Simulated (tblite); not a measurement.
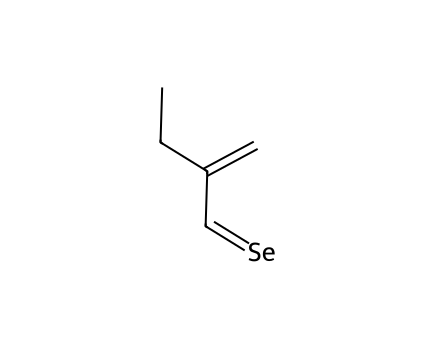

Source: calculation with tblite.

A structural formula.

Give its SMILES.

Answer. C=C(C=[Se])CC

What is the molecular formula?

Answer. C5H8Se.

The GFN2-xTB harmonic vibrations run behind this (14 atoms in its input) needed 0.36 s on one thread of Arm Neoverse V1, with a peak memory of 0.18 GiB. The host was shared with other jobs.
